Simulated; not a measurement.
Single-point calculation of C5H10O

The run: single-point calculation of C5H10O, SMILES CCCC(C)=O. Method and program: MP2/def2-SVP, RHF.

The geometry comes from this level: PBE0-D4/def2-TZVP.

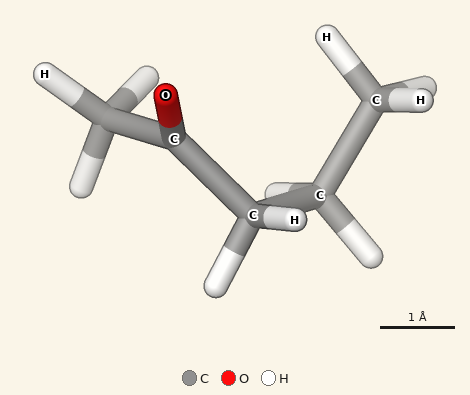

Fig. 1: The structure as given in the input (stick view, seen at a tilt). Bond lengths as drawn: C–C 1.51 to 1.53 Å, C–H 1.09 to 1.10 Å and C–O 1.21 Å.

### Key numbers

- outcome: converged
- total energy: −270.716563 hartree
- SCF energy: −269.830482 hartree
- MP2 energy: −270.716563 hartree
- correlation energy: −0.886081 hartree
- basis functions: 134
- SCF solution under orbital rotations: stable
- HOMO of the SCF reference: −11.04 eV
- LUMO of the SCF reference: 4.07 eV
- hardware: 1 thread of Arm Neoverse V1, 24 GiB of memory available, shared host
- wall time: 3.6 s
- peak memory: 0.26 GiB

### Input file
```yaml
crystal:
  periodic: [false, false, false]
  atoms:
    - {symbol: C, position_ang: [-0.554370, 1.791640, 0.172880]}
    - {symbol: C, position_ang: [-0.968650, 0.532300, -0.569370]}
    - {symbol: C, position_ang: [0.223760, -0.267360, -1.090970]}
    - {symbol: C, position_ang: [1.148180, -0.765900, -0.004170]}
    - {symbol: C, position_ang: [0.536060, -1.611660, 1.083050]}
    - {symbol: O, position_ang: [2.325280, -0.500640, -0.004250]}
    - {symbol: H, position_ang: [-1.425360, 2.352640, 0.517910]}
    - {symbol: H, position_ang: [0.060420, 1.561900, 1.047690]}
    - {symbol: H, position_ang: [0.035570, 2.448760, -0.471150]}
    - {symbol: H, position_ang: [-1.585170, -0.099570, 0.078090]}
    - {symbol: H, position_ang: [-1.602870, 0.798330, -1.420040]}
    - {symbol: H, position_ang: [-0.139370, -1.143150, -1.642430]}
    - {symbol: H, position_ang: [0.823220, 0.334760, -1.777260]}
    - {symbol: H, position_ang: [1.323700, -2.078310, 1.671700]}
    - {symbol: H, position_ang: [-0.070470, -0.981680, 1.740710]}
    - {symbol: H, position_ang: [-0.129930, -2.372080, 0.667610]}
basis:
  gaussian: {orbitals: def2-SVP}
total_charge: 0
scf: {lower_state_search: full}
correlation: {method: mp2}
output: {orbitals: {seedname: orbitals}}
```

Launched with:
```bash
dft run in.yaml --threads 1 --pin off --max-ram 3480MiB --events-out events.jsonl --progress --plain --runs-dir runs
```

### Log
```
Functional definition: HF
  name "HF"
  exchange = exact_x
  correlation = 0
1373 factors; integrals over basis functions are off by at most 1.2e-3 eV
mean field evaluation 1: about -7337.6681 eV, gradient 4.3e1 eV
mean field evaluation 2: about -7337.8107 eV, gradient 4.2e1 eV
mean field evaluation 4: about -7342.3473 eV, gradient 5.8e0 eV
mean field evaluation 8: about -7342.4596 eV, gradient 4.8e-1 eV
mean field -7342.46147367 eV, -269.8304822583 hartree, gradient 1.8e-6 eV, S^2 0.000000; 0 other end points of the search recorded, 0 dependent functions left out
6 core orbitals not correlated: weight in the atoms' cores, before any rotation towards them, 1.000 or more for the frozen orbitals, at most 0.000 for the correlated occupied ones
reference -7342.46147367 eV, -269.8304822583 hartree; 18, 18 occupied and 110, 110 virtual orbitals, 1373 factors
second order -24.11148189 eV of doubles, -0.00000000 eV of singles
Total energy: -7366.57295557 eV, -270.7165628745 hartree
```

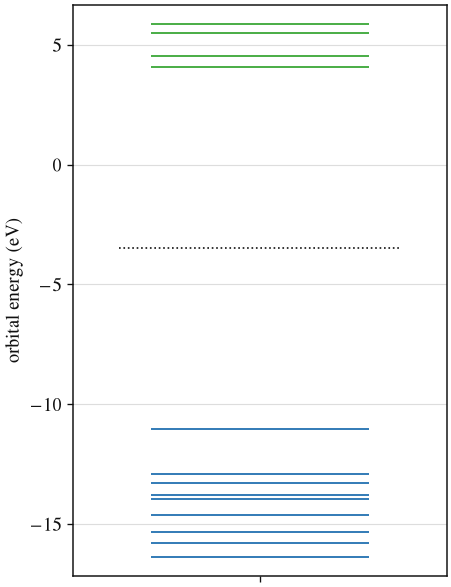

Fig. 2: Orbital energies near the frontier (SCF reference); the dotted line parts filled from empty levels, and levels within 0.02 eV of each other stand side by side. Highest filled −11.04 eV, lowest empty 4.07 eV, 15.11 eV apart.
